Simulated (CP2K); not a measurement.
# A look at 70SiO₂–30Al₂O₃ (mol %) glass

A 70SiO₂–30Al₂O₃ (mol %) glass at 2.55 g/cm³. The cell comes from a melt at 4000 K, run with the pair potential of Pedone and co-workers (2006) and cooled to 300 K at 60 K/ps. After that cell and atoms were relaxed with PBE in CP2K. The frame is the periodic cell; solids at its faces reach over the edge.

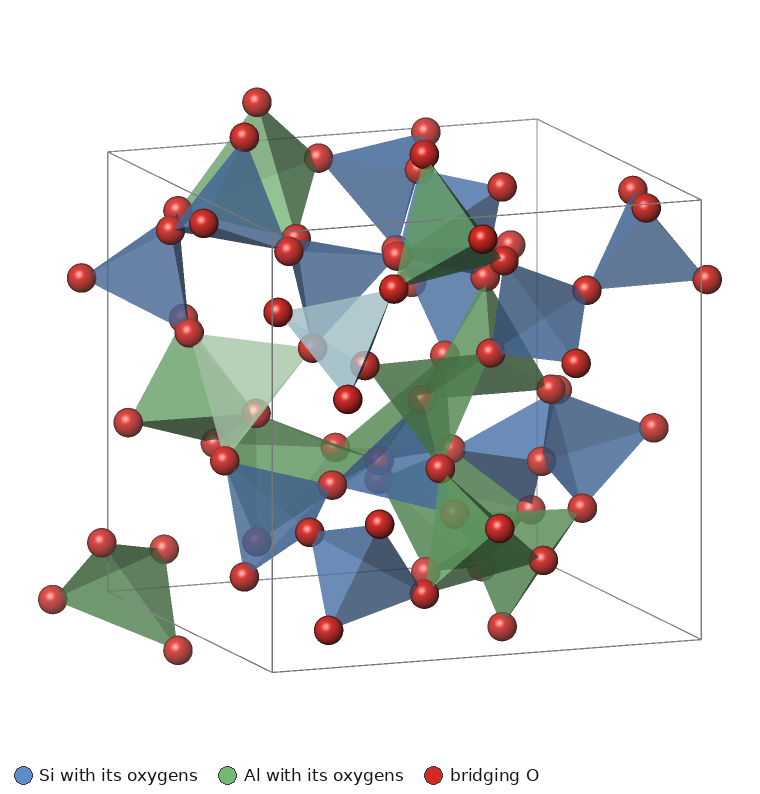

Each solid has a Si or Al atom inside and that atom's oxygens at its corners. All 46 oxygens bridge: they belong to two or more such atoms. Of the 69 pairs of neighbouring polyhedra, 64 share a corner and 5 an edge.

Unless a measurement is named, the values are calculated.

Measured cost: 12 min on 8 MPI ranks of AMD EPYC 7R32 (Zen 2), shared host (CP2K, relaxation, PBE, Al6Si7O23, 72 atoms, k-mesh 1×1×1, basis DZVP-MOLOPT-SR-GTH).
